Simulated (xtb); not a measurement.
# GFN2-xTB run of GeSi2H7O (SMILES [SiH2][O][GeH2][SiH3])

Aim: energy and forces of GeSi2H7O. 

Program for the calculation: xtb 6.7.1.

9 further runs of the same task are left out: 9 set aside as unsound or not needed.

## 1. The structure to begin with

GeSi2H7O: 11 atoms, total charge 0, spin state doublet. As SMILES, `[SiH2][O][GeH2][SiH3]`. The shape was relaxed beforehand at GFN2-xTB. This is one conformer, not always the lowest.

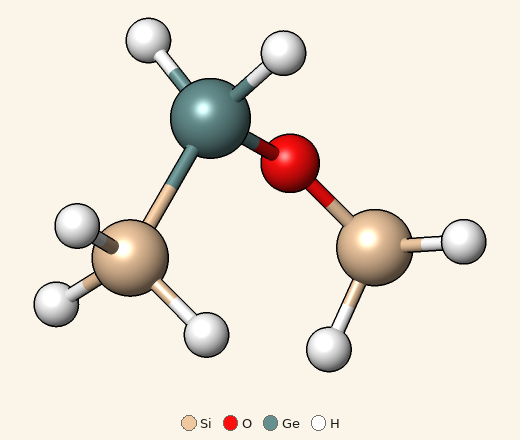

Viewed from a chosen angle; silicon light orange, oxygen red, germanium teal, hydrogen white.

## 2. Energy and gradient at GFN2-xTB

start.xyz

```xyz
11
start
Si    -1.475196     2.027785    -0.004474
O     -1.300699     0.584804     0.693409
Ge    -0.133436    -0.702598     1.052239
Si     1.111811    -1.164865    -0.879745
H     -1.284142     1.908019    -1.451200
H     -0.575834     3.021793     0.579275
H      0.594741    -0.159543     2.282830
H     -1.087443    -1.741605     1.622325
H      0.265220    -1.794431    -1.895158
H      1.657743     0.080270    -1.428778
H      2.227236    -2.059640    -0.570714
```

On the command line:

```sh
xtb start.xyz --chrg 0 --uhf 1 --grad --gfn2 --acc 1 > xtb.out 2> xtb.err
```

The log of the run:

```text
* xtb version 6.7.1
[...]
          :  # basis functions                  41          :
[...]
          :  # electrons                        25          :
[...]
          :  Hamiltonian                  GFN2-xTB          :
[...]
          :  net charge                          0          :
          :  unpaired electrons                  1          :
[...]
   *** convergence criteria satisfied after 13 iterations ***
[...]
         ::                     SUMMARY                     ::
         :::::::::::::::::::::::::::::::::::::::::::::::::::::
         :: total energy             -13.039871492147 Eh    ::
         :: gradient norm              0.000094341461 Eh/a0 ::
         :: HOMO-LUMO gap              1.589954544158 eV    ::
         ::.................................................::
         :: SCC energy               -13.119607701661 Eh    ::
         :: -> isotropic ES            0.042295174038 Eh    ::
         :: -> anisotropic ES         -0.002572702553 Eh    ::
         :: -> anisotropic XC          0.002348983946 Eh    ::
         :: -> dispersion             -0.008272367004 Eh    ::
         :: repulsion energy           0.079736209514 Eh    ::
         :: add. restraining           0.000000000000 Eh    ::
         :: total charge               0.000000000000 e     ::
         :::::::::::::::::::::::::::::::::::::::::::::::::::::
[...]
        13        1.0000           -0.2730509              -7.4301 (HOMO)
        14                         -0.2146211              -5.8401 (LUMO)
[...]
     #   Z          covCN         q      C6AA      α(0)
     1  14 Si       2.682     0.408   179.097    29.391
     2   8 O        1.549    -0.458    22.082     6.340
     3  32 Ge       3.650     0.171   168.579    23.324
     4  14 Si       3.688     0.432    98.941    19.054
     5   1 H        0.918    -0.089     5.180     3.560
     6   1 H        0.919    -0.083     5.005     3.499
     7   1 H        0.930    -0.065     4.466     3.304
     8   1 H        0.933    -0.052     4.146     3.184
     9   1 H        0.918    -0.082     4.969     3.486
    10   1 H        0.918    -0.086     5.084     3.526
    11   1 H        0.918    -0.097     5.446     3.650
[...]
     #   Z sym  total        # sym  WBO       # sym  WBO       # sym  WBO
 ---------------------------------------------------------------------------
     1  14 Si   3.043 --     2 O    1.145     6 H    0.891     5 H    0.889
     2   8 O    2.326 --     1 Si   1.145     3 Ge   1.027
     3  32 Ge   3.626 --     2 O    1.027     8 H    0.840     7 H    0.835
                             4 Si   0.714
     4  14 Si   3.586 --    11 H    0.887     9 H    0.882    10 H    0.880
                             3 Ge   0.714
     5   1 H    0.990 --     1 Si   0.889
     6   1 H    0.991 --     1 Si   0.891
     7   1 H    0.996 --     3 Ge   0.835
     8   1 H    0.997 --     3 Ge   0.840
     9   1 H    0.993 --     4 Si   0.882
    10   1 H    0.993 --     4 Si   0.880
    11   1 H    0.988 --     4 Si   0.887
[...]
molecular dipole:
                 x           y           z       tot (Debye)
 q only:        0.476      -0.080      -0.640
   full:        0.703      -0.248      -0.480       2.254
molecular quadrupole (traceless):
[...]
          | TOTAL ENERGY              -13.039871492147 Eh   |
          | GRADIENT NORM               0.000094341461 Eh/α |
          | HOMO-LUMO GAP               1.589954544158 eV   |
           -------------------------------------------------
[...]
```

Standard error:

```text
normal termination of xtb
```

Run time: 0.092 s. Hardware: 1 thread of Intel Xeon at 2.50GHz (Skylake/Cascade Lake), shared host.

## 3. Outcome

At GFN2-xTB:

| quantity | value |
| --- | --- |
| total energy | -13.03987 Eh |
| dipole moment | 2.25 D |
| HOMO energy (partly filled) | -7.43 eV |
| LUMO energy | -5.84 eV |
| dispersion energy | -21.72 kJ/mol |
| largest force on an atom | 0.004 eV/Å |
| mean polarisability (D4 model) | 102.3 bohr³ |
